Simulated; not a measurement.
# 64-atom supercell of rocksalt NaCl with displaced atoms, uniform strain +2.3 %

Aim: forces and frontier levels of a cell whose atoms are off their sites, by PBEsol and PBE0.

Method: density functional theory, PAW datasets, plane waves.

**1. The system as built**

64 atoms (32 Cl, 32 Na); a = 11.458 Å, b = 11.458 Å, c = 11.458 Å, α = 90.00°, β = 90.00°, γ = 90.00°. All atoms were shaken off their sites by about 0.15 Å along each axis.

Plan of the steps: (2) PBEsol single point at the Γ point alone, on 1 × NVIDIA H100 80GB HBM3 with 2 threads of AMD EPYC 7R13; (3) PBE0 single point at the Γ point alone, on 1 × NVIDIA H100 80GB HBM3 with 2 threads of AMD EPYC 7R13.

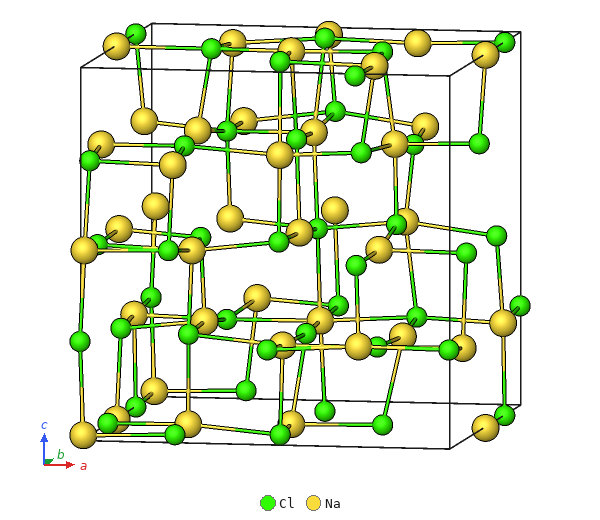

The starting cell, seen slightly off an axis (chlorine green, sodium yellow). Atoms on faces are repeated.

**2. Single point with PBEsol**

The input, in.yaml:

```yaml
crystal:
  lattice:
    - [11.457600, 0.000000, 0.000000]
    - [0.000000, 11.457600, 0.000000]
    - [0.000000, 0.000000, 11.457600]
  atoms:
    - { symbol: Cl, position: [0.255383, 0.999073, 0.021560] }
    - { symbol: Cl, position: [0.236065, 0.009561, 0.513517] }
    - { symbol: Cl, position: [0.256838, 0.507299, 0.996188] }
    - { symbol: Cl, position: [0.230653, 0.490674, 0.491738] }
    - { symbol: Cl, position: [0.742913, 0.004665, 0.993974] }
    - { symbol: Cl, position: [0.744096, 0.014165, 0.484522] }
    - { symbol: Cl, position: [0.724089, 0.488390, 0.000787] }
    - { symbol: Cl, position: [0.764671, 0.474468, 0.540224] }
    - { symbol: Cl, position: [0.020316, 0.276702, 0.013948] }
    - { symbol: Cl, position: [0.000285, 0.234677, 0.497351] }
    - { symbol: Cl, position: [0.001136, 0.768610, 0.999328] }
    - { symbol: Cl, position: [0.984879, 0.739122, 0.483676] }
    - { symbol: Cl, position: [0.493631, 0.244060, 0.998235] }
    - { symbol: Cl, position: [0.487947, 0.254068, 0.513471] }
    - { symbol: Cl, position: [0.513860, 0.767024, 0.999679] }
    - { symbol: Cl, position: [0.502114, 0.724842, 0.493808] }
    - { symbol: Cl, position: [0.998572, 0.997135, 0.265802] }
    - { symbol: Cl, position: [0.018429, 0.032305, 0.746592] }
    - { symbol: Cl, position: [0.010611, 0.510732, 0.240786] }
    - { symbol: Cl, position: [0.985483, 0.490636, 0.760188] }
    - { symbol: Cl, position: [0.504969, 0.003088, 0.254315] }
    - { symbol: Cl, position: [0.503081, 0.970530, 0.779284] }
    - { symbol: Cl, position: [0.511486, 0.516897, 0.237684] }
    - { symbol: Cl, position: [0.483375, 0.527653, 0.756342] }
    - { symbol: Cl, position: [0.244739, 0.246735, 0.261504] }
    - { symbol: Cl, position: [0.237249, 0.228248, 0.768452] }
    - { symbol: Cl, position: [0.251031, 0.750393, 0.241971] }
    - { symbol: Cl, position: [0.253358, 0.741456, 0.747573] }
    - { symbol: Cl, position: [0.753065, 0.260689, 0.237162] }
    - { symbol: Cl, position: [0.711704, 0.252638, 0.758035] }
    - { symbol: Cl, position: [0.764425, 0.759821, 0.258657] }
    - { symbol: Cl, position: [0.755024, 0.767252, 0.720183] }
    - { symbol: Na, position: [0.007454, 0.997448, 0.014730] }
    - { symbol: Na, position: [0.009812, 0.002273, 0.509640] }
    - { symbol: Na, position: [0.000284, 0.503470, 0.997135] }
    - { symbol: Na, position: [0.011908, 0.478895, 0.510685] }
    - { symbol: Na, position: [0.481321, 0.992826, 0.981523] }
    - { symbol: Na, position: [0.496746, 0.995687, 0.510708] }
    - { symbol: Na, position: [0.479909, 0.471933, 0.999092] }
    - { symbol: Na, position: [0.499040, 0.488986, 0.511092] }
    - { symbol: Na, position: [0.239923, 0.267684, 0.017473] }
    - { symbol: Na, position: [0.254074, 0.246593, 0.486109] }
    - { symbol: Na, position: [0.266605, 0.755896, 0.982398] }
    - { symbol: Na, position: [0.257829, 0.764871, 0.510526] }
    - { symbol: Na, position: [0.751314, 0.234386, 0.993898] }
    - { symbol: Na, position: [0.767160, 0.217348, 0.503187] }
    - { symbol: Na, position: [0.765469, 0.768793, 0.991660] }
    - { symbol: Na, position: [0.733904, 0.757462, 0.513983] }
    - { symbol: Na, position: [0.286455, 0.995886, 0.270897] }
    - { symbol: Na, position: [0.249957, 0.998014, 0.744201] }
    - { symbol: Na, position: [0.238084, 0.508403, 0.265433] }
    - { symbol: Na, position: [0.219650, 0.505998, 0.776307] }
    - { symbol: Na, position: [0.750006, 0.016150, 0.267304] }
    - { symbol: Na, position: [0.742206, 0.993516, 0.741298] }
    - { symbol: Na, position: [0.776767, 0.500280, 0.237708] }
    - { symbol: Na, position: [0.755451, 0.498854, 0.753196] }
    - { symbol: Na, position: [0.988565, 0.242256, 0.241836] }
    - { symbol: Na, position: [0.003826, 0.268494, 0.762299] }
    - { symbol: Na, position: [0.997724, 0.763262, 0.247330] }
    - { symbol: Na, position: [0.024647, 0.766978, 0.765960] }
    - { symbol: Na, position: [0.497203, 0.260083, 0.235596] }
    - { symbol: Na, position: [0.494153, 0.237796, 0.748548] }
    - { symbol: Na, position: [0.503254, 0.757539, 0.243178] }
    - { symbol: Na, position: [0.484757, 0.762617, 0.747027] }
kpoints:
  mp_grid: { grid: [1, 1, 1] }
hamiltonian:
  xc: pbesol
scf:
  occupations: { method: fermi_dirac, width: 0.01 }
output:
  forces: true
  eigenvalues: true
  stress: true
  populations: true
  eigenstates: { kpoints: [[0, 0, 0]], e_range: [-6.0, 6.0], localisation: true }
```

Launch:

```sh
dft run in.yaml --threads 2 --pin off --max-ram 30400MiB --runs-dir r --events-out ev --progress --plain --backend cuda --devices 0, --max-vram 18GiB
```

The log of the run:

```text
Pseudopotentials: kind: paw
Functional definition: PBEsol
  exchange = pbesol_x
  correlation = pbesol_c
Crystal: 64 atoms, lattice volume = 1504.115 Å³
Basis set: ecut = 420 eV, 29423 PW (Γ), exchange–correlation on 160×160×160 points (8 copies of the dense FFT grid, shifted against one another)
Bands: 320, of which v1, the nominal top of the filled ones, is band 256 counted from 1 (255 counted from 0)
Symmetry: 1 space group operations
Space group: P1 (ITA 1), of the structure as read, at distance tolerance 1.1e-4 Å
k-points: 1
Non-local potential: Cl, projectors of the file, l = 0: 2, l = 1: 2, l = 2: 2
Non-local potential: Na, projectors of the file, l = 0: 3, l = 1: 2, l = 2: 1
PAW form: soft (Blöchl's): semilocal exchange-correlation on the pseudo side does not see the compensation charge
PAW frozen core: Cl, regenerated for the run's functional, and the local potential with it (the file was generated under x = pbe(κ = 0.804, μ = 0.2195149727645171), c = pbe(β = 0.06672455060314922))
PAW frozen core: Na, regenerated for the run's functional, and the local potential with it (the file was generated under x = pbe(κ = 0.804, μ = 0.2195149727645171), c = pbe(β = 0.06672455060314922))
PAW one-centre angular grid: Cl, 110 points (default); XC on 64 Gauss nodes
PAW one-centre angular grid: Na, 110 points (default); XC on 64 Gauss nodes
Initial density: superposition of atomic densities (neutral atoms: chi_scale 0, normalization atom), corrected by the library's trained network
Initial wavefunctions: pseudopotential atomic-orbital guess
Functional: x = pbesol(κ = 0.804, μ = 0.12345679012345678), c = pbesol(β = 0.046)
SCF iter   1: F=—  HF=-81284.125873 eV  |F-HF|=—  |Δ(HF+E_count)|=         —  Δρ=3.42e-3  dr2=2.15e-1  ethr=1.77e-3  ⟨swp⟩=7.0  Hψ=1155  notcnv=0  defer=32
preconditioner: auto → Resta (q_TF=auto, 2.280 Å⁻¹)  ε∞=2.7  [insulator: Δε(μ)=4.197 eV  Ē_g=11.780 eV  σ=0.010 eV  W_gap=1.00  n_scr=304 (ndim 8)  ℏωp=15.3 eV  f_vac=0.062  D(μ)=0.00/eV (n_scr^D=0)  ε∞_Penn≈2.7]
SCF iter   2: F=—  HF=-81284.059499 eV  |F-HF|=—  |Δ(HF+E_count)|=   6.64e-2  Δρ=1.16e-3  dr2=2.74e-2  ethr=4.19e-5  ⟨swp⟩=3.0  Hψ=607  notcnv=0  defer=58
SCF iter   3: F=—  HF=-81284.055574 eV  |F-HF|=—  |Δ(HF+E_count)|=   3.93e-3  Δρ=3.47e-4  dr2=1.49e-3  ethr=5.35e-6  ⟨swp⟩=2.0  Hψ=396  notcnv=0  defer=58
SCF iter   4: F=—  HF=-81284.057408 eV  |F-HF|=—  |Δ(HF+E_count)|=   1.83e-3  Δρ=8.16e-5  dr2=1.39e-4  ethr=2.92e-7  ⟨swp⟩=2.0  Hψ=351  notcnv=0  defer=58
SCF iter   5: F=—  HF=-81284.055111 eV  |F-HF|=—  |Δ(HF+E_count)|=   2.30e-3  Δρ=2.26e-5  dr2=6.57e-6  ethr=2.71e-8  ⟨swp⟩=3.0  Hψ=460  notcnv=0  defer=58
SCF iter   6: F=—  HF=-81284.056287 eV  |F-HF|=—  |Δ(HF+E_count)|=   1.18e-3  Δρ=9.56e-6  dr2=1.07e-6  ethr=1.28e-9  ⟨swp⟩=2.0  Hψ=523  notcnv=0  defer=58
SCF iter   7: F=—  HF=-81284.056288 eV  |F-HF|=—  |Δ(HF+E_count)|=   1.13e-6  Δρ=3.59e-6  dr2=1.46e-7  ethr=2.09e-10  ⟨swp⟩=2.0  Hψ=447  notcnv=0  defer=58
SCF iter   8: F=-81284.056288 eV  HF=-81284.056288 eV  |F-HF|=2.37e-9  |Δ(HF+E_count)|=   2.21e-7  Δρ=7.81e-7  dr2=7.32e-9  ethr=1.95e-11  ⟨swp⟩=13.0  Hψ=1659  notcnv=0
SCF 1 converged in 8 iterations: F = -81284.056288 eV  dr2 = 7.32e-9
NSCF: frozen V_eff on 1 k-points
SCF converged after 8 iterations
Free energy (F): -81284.056288 eV
Harris-Foulkes:  -81284.056288 eV  (|F-HF|=2.37e-9)
Internal energy: -81284.056288 eV  (E = F + TS)
E sigma→0 (E₀):  -81284.056288 eV
Fermi energy:    3.238552 eV
--- Per-component energies (eV) ---
  E_band       = -7671.080756
  E_kinetic    = 9038.177731
  E_local      = -50403.458189  (includes V_loc(G=0)·N_el)
  E_nonlocal   = 4634.482553
  E_hartree    = 17857.993841
  E_xc         = -4635.745608
  E_vxc        = -5493.495124  (∫ρ·V_xc dr)
  E_paw        = -28650.091139  (= ΣΔE_a)
  E_vpaw       = -1162.777174  (= ΣTr[D̂ρ^β])
  E_aug_tail   = 0.002167  (compensation charges beyond the density's cutoff)
  E_ewald      = -29129.677671
  E_core_change = 4.260028  (= ΣΔE_core)
  E_smearing   = -0.000000  (= −TS)
  E_closure    = -0.000000  (closes the sum)
  Σ components = -81284.056288   (vs F -81284.056288, Δ=0.00e0)
--- Forces (eV/Å), atoms counted from 1 ---
  atom   1  Cl    -0.31664668    -0.02784307    -0.20434645
  atom   2  Cl     0.75550673    -0.38727741    -0.22302339
  atom   3  Cl    -0.43526506     0.10954290     0.35789015
  atom   4  Cl     0.58210112     0.10016179     0.45183358
  atom   5  Cl     0.32984200    -0.06340528     0.04102633
  atom   6  Cl    -0.25252597    -1.20677577     0.78189122
  atom   7  Cl     0.53616460     0.16850919    -0.17422495
  atom   8  Cl    -0.12069905    -0.01462007    -1.01722661
  atom   9  Cl    -0.69938694    -0.47416278    -0.25278955
  atom  10  Cl     0.07715200     0.30636931     0.02584304
  atom  11  Cl     0.11900023    -0.37762878    -0.17065172
  atom  12  Cl     0.40255598     0.20462275     0.52883212
  atom  13  Cl    -0.15252970    -0.22421376     0.03305354
  atom  14  Cl     0.09645157    -0.34990136    -0.21554609
  atom  15  Cl    -0.13796468    -0.32658608     0.02036417
  atom  16  Cl    -0.29248479     0.62021064     0.09194574
  atom  17  Cl     0.00623478     0.29454667    -0.26464355
  atom  18  Cl    -0.53096768    -0.65369284     0.26815914
  atom  19  Cl    -0.25474087    -0.12905205    -0.03348503
  atom  20  Cl     0.39325214     0.50904857     0.07064166
  atom  21  Cl     0.33884037     0.08933289     0.20519097
  atom  22  Cl    -0.10999463     1.01087807    -1.77204623
  atom  23  Cl    -0.20643593    -0.39833291     0.25248610
  atom  24  Cl    -0.02417155    -0.37465221    -0.06777415
  atom  25  Cl     0.16776065     0.05090022    -0.37553800
  atom  26  Cl     0.42374969     0.55992534    -0.09052998
  atom  27  Cl     0.09700952     0.15366179     0.19650634
  atom  28  Cl    -0.28728069     0.31501087    -0.06425451
  atom  29  Cl    -0.08525780    -0.21216549     0.19565749
  atom  30  Cl     0.84103346    -0.32029478    -0.09113348
  atom  31  Cl    -0.34529841    -0.05075268    -0.18799254
  atom  32  Cl     0.21364101    -0.14224297     1.33456187
  atom  33  Na     0.04176614     0.33112934     0.00451280
  atom  34  Na    -0.38206462    -0.25346650    -0.17947137
  atom  35  Na    -0.11801843     0.21511106     0.26578279
  atom  36  Na    -0.66841054     0.23985221    -0.15565385
  atom  37  Na     0.22112051     0.37766896     1.41492518
  atom  38  Na     0.07832249     0.11804898    -0.15003447
  atom  39  Na     0.55086381     0.47788078    -0.07817632
  atom  40  Na     0.10166014     0.06270027     0.01832880
  atom  41  Na     0.52725003    -0.34223062    -0.11386453
  atom  42  Na    -0.19791440     0.16059536     0.41889825
  atom  43  Na     0.08475053     0.01139811     0.54863134
  atom  44  Na    -0.23532552    -0.37091726    -0.40592351
  atom  45  Na    -0.16035892     0.37528576     0.03318306
  atom  46  Na    -0.12871393     1.61855075     0.18190956
  atom  47  Na    -0.44424815    -0.17828235     0.13660769
  atom  48  Na     0.32909321    -0.28101565    -1.21482046
  atom  49  Na    -0.76581863     0.00630445    -0.28443722
  atom  50  Na     0.05726138     0.09836260     0.38743348
  atom  51  Na     0.31948422     0.05265294    -0.29267468
  atom  52  Na     0.48084693    -0.27399874    -0.55673880
  atom  53  Na     0.04915229    -0.25793997    -0.76101950
  atom  54  Na     0.13923968     0.34900025     0.20313852
  atom  55  Na    -0.38661905     0.19557789     0.07808432
  atom  56  Na    -0.53846084     0.09117642     0.58646363
  atom  57  Na     0.24649057     0.06808852     0.29342295
  atom  58  Na    -0.03607348    -0.50438861    -0.07660806
  atom  59  Na     0.16282644    -0.18055807     0.14495675
  atom  60  Na    -0.54516006     0.04094319    -0.38763495
  atom  61  Na     0.08065132     0.04369445     0.15785841
  atom  62  Na    -0.54239969     0.17463390     0.19084492
  atom  63  Na     0.12374364    -0.17065697    -0.08749849
  atom  64  Na     0.42635046    -1.05433746     0.02892530
  max |Σ_I F_I| component: 6.70e-5 eV/Å
--- Stress (GPa, compression-positive) ---
       -0.221681       0.091746      -0.005106
        0.091746      -0.116202       0.026083
       -0.005106       0.026083       0.115287
  P = ⅓ Tr σ = -0.0742 GPa (-0.742 kbar)
--- Band table (eV) ---
  k-point 0: bands = ["-48.8598", "-48.6622", "-48.5040", "-48.2889", "-48.2854", "-48.2280", "-48.2105", "-48.1927", "-48.1830", "-48.1697", "-48.1046", "-48.0861", "-48.0129", "-47.9508", "-47.9340", "-47.9238", "-47.8918", "-47.8749", "-47.8719", "-47.8593", "-47.8524", "-47.8490", "-47.8441", "-47.8177", "-47.7973", "-47.7750", "-47.6863", "-47.6805", "-47.5735", "-47.5492", "-47.5204", "-47.4708", "-20.9468", "-20.9341", "-20.9323", "-20.7536", "-20.7482", "-20.7358", "-20.5918", "-20.5887", "-20.5764", "-20.3875", "-20.3868", "-20.3789", "-20.3678", "-20.3645", "-20.3613", "-20.3265", "-20.3152", "-20.3138", "-20.3028", "-20.3024", "-20.2924", "-20.2878", "-20.2859", "-20.2724", "-20.2705", "-20.2634", "-20.2622", "-20.2576", "-20.2571", "-20.2469", "-20.1914", "-20.1906", "-20.1887", "-20.1821", "-20.1735", "-20.1688", "-20.1130", "-20.1047", "-20.0946", "-20.0498", "-20.0461", "-20.0406", "-20.0402", "-20.0305", "-20.0235", "-20.0197", "-20.0170", "-20.0100", "-19.9866", "-19.9836", "-19.9815", "-19.9763", "-19.9689", "-19.9638", "-19.9634", "-19.9617", "-19.9561", "-19.9537", "-19.9514", "-19.9501", "-19.9473", "-19.9438", "-19.9422", "-19.9399", "-19.9356", "-19.9345", "-19.9308", "-19.9288", "-19.9263", "-19.9249", "-19.9177", "-19.9104", "-19.8969", "-19.8877", "-19.8830", "-19.8792", "-19.8575", "-19.8554", "-19.7956", "-19.7815", "-19.7763", "-19.7724", "-19.7678", "-19.7626", "-19.7017", "-19.6792", "-19.6721", "-19.6575", "-19.6460", "-19.6322", "-19.6243", "-19.6195", "-19.6032", "-19.5706", "-19.5654", "-19.5550", "-12.4574", "-12.2088", "-12.1363", "-12.1272", "-12.0715", "-12.0512", "-11.8873", "-11.7899", "-11.7460", "-11.6992", "-11.6524", "-11.6324", "-11.6247", "-11.5942", "-11.5517", "-11.5360", "-11.5103", "-11.4918", "-11.4504", "-11.4187", "-11.4074", "-11.3674", "-11.3648", "-11.2822", "-11.2500", "-11.1364", "-11.0622", "-11.0442", "-10.9806", "-10.9517", "-10.9075", "-10.8727", "-1.4796", "-1.3422", "-1.3216", "-1.2744", "-1.1230", "-1.0893", "-1.0422", "-1.0370", "-0.9678", "-0.9463", "-0.9229", "-0.8699", "-0.8621", "-0.8271", "-0.7968", "-0.7795", "-0.7680", "-0.7146", "-0.6893", "-0.6594", "-0.6301", "-0.5965", "-0.5723", "-0.5392", "-0.5310", "-0.4988", "-0.4934", "-0.4566", "-0.4523", "-0.4151", "-0.3866", "-0.3770", "-0.3539", "-0.3239", "-0.3123", "-0.2884", "-0.2399", "-0.2262", "-0.2030", "-0.1954", "-0.1807", "-0.1212", "-0.1012", "-0.0803", "-0.0582", "-0.0518", "-0.0255", "-0.0112", "0.0024", "0.0252", "0.0533", "0.0710", "0.0997", "0.1060", "0.1174", "0.1599", "0.1776", "0.1811", "0.1955", "0.2397", "0.2640", "0.2946", "0.3104", "0.3117", "0.3479", "0.3723", "0.3999", "0.4164", "0.4289", "0.4414", "0.4591", "0.4834", "0.5101", "0.5329", "0.5364", "0.5604", "0.5886", "0.6063", "0.6407", "0.6573", "0.6714", "0.7088", "0.7369", "0.7619", "0.7820", "0.8106", "0.8518", "0.8572", "0.8856", "0.9017", "0.9351", "0.9516", "0.9988", "1.0349", "1.0935", "1.1149", "5.3611", "6.8054", "6.9999", "7.1621", "7.2516", "7.2847", "7.4297", "7.5629", "7.6384", "7.6854", "7.7151", "7.8350", "7.8622", "7.9986", "8.0555", "8.1116", "8.1624", "8.2336", "8.2668", "8.3142", "8.3747", "8.4363", "8.4891", "8.5338", "8.6120", "8.6560", "8.6818", "8.7353", "8.8779", "8.9953", "9.1050", "9.1632", "9.1959", "9.2760", "9.3315", "9.3545", "9.3872", "9.4101", "9.4658", "9.5106", "9.5395", "9.5765", "9.6343", "9.6584", "9.7416", "9.7713", "9.8023", "9.8647", "9.8809", "9.9147", "9.9472", "9.9756", "10.0070", "10.0126", "10.0670", "10.0889", "10.1346", "10.1735", "10.1817", "10.2186", "10.2531", "10.2821", "10.3223", "10.3554"]
--- Löwdin populations: 64 sites ---
  site symbol       q [e]
     0     Cl      7.6579
     1     Cl      7.6475
     2     Cl      7.6546
     3     Cl      7.6633
     4     Cl      7.6585
     5     Cl      7.6566
     6     Cl      7.6603
     7     Cl      7.6718
     8     Cl      7.6585
     9     Cl      7.6573
    10     Cl      7.6534
    11     Cl      7.6623
    12     Cl      7.6553
    13     Cl      7.6590
    14     Cl      7.6603
    15     Cl      7.6513
    16     Cl      7.6581
    17     Cl      7.6564
    18     Cl      7.6587
    19     Cl      7.6511
    20     Cl      7.6557
    21     Cl      7.6541
    22     Cl      7.6622
    23     Cl      7.6661
    24     Cl      7.6572
    25     Cl      7.6618
    26     Cl      7.6583
    27     Cl      7.6471
    28     Cl      7.6559
    29     Cl      7.6594
    30     Cl      7.6622
    31     Cl      7.6633
    32     Na      8.2940
    33     Na      8.3071
    34     Na      8.3012
    35     Na      8.3023
    36     Na      8.3096
    37     Na      8.2910
    38     Na      8.3066
    39     Na      8.2950
    40     Na      8.3062
    41     Na      8.3068
    42     Na      8.3006
    43     Na      8.2942
    44     Na      8.3044
    45     Na      8.2989
    46     Na      8.2928
    47     Na      8.3015
    48     Na      8.3018
    49     Na      8.3063
    50     Na      8.3016
    51     Na      8.2961
    52     Na      8.3041
    53     Na      8.3001
    54     Na      8.2927
    55     Na      8.3041
    56     Na      8.3037
    57     Na      8.2972
    58     Na      8.3121
    59     Na      8.2900
    60     Na      8.2935
    61     Na      8.2982
    62     Na      8.3060
    63     Na      8.3099
  spilling = 0.002568 (of n_electrons = 512.000000)
```

Wall time 16 s (1 × NVIDIA H100 80GB HBM3 with 2 threads of AMD EPYC 7R13, shared host); peak host memory 1.6 GiB.

At the Γ point alone the filled levels end at 1.115 eV and the empty ones begin at 5.361 eV, a spacing of 4.25 eV.

The states next to the gap (eigenstates.tsv), from the top filled level:

| level (eV) | spin | filling | atoms sharing it | main element | its share | largest atom |
| --- | --- | --- | --- | --- | --- | --- |
| -0.21 | both | 2.00 | 9.1 | Cl | 0.94 | Cl8 (0.26) |
| -0.18 | both | 2.00 | 6.8 | Cl | 0.94 | Cl24 (0.31) |
| -0.16 | both | 2.00 | 7.5 | Cl | 0.94 | Cl12 (0.30) |
| -0.12 | both | 2.00 | 8.7 | Cl | 0.94 | Cl24 (0.21) |
| -0.08 | both | 2.00 | 4.7 | Cl | 0.94 | Cl23 (0.35) |
| -0.02 | both | 2.00 | 4.0 | Cl | 0.94 | Cl31 (0.37) |
| 0.00 | both | 2.00 | 4.3 | Cl | 0.95 | Cl8 (0.43) |
| 4.25 | both | 0.00 | 55.7 | Na | 0.60 | – |

Root-mean-square force by element: Cl 0.75, Na 0.70 eV/Å; the largest is 2.04 eV/Å.

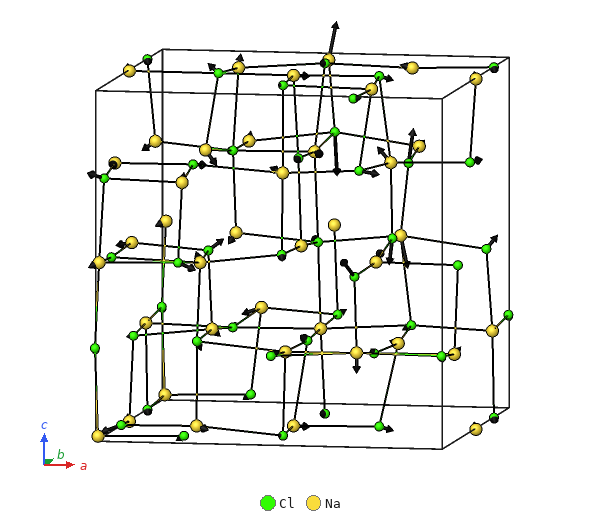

Forces as black arrows, 0.88 Å for 1 eV/Å.

(Part 1 of 2 ends here.)
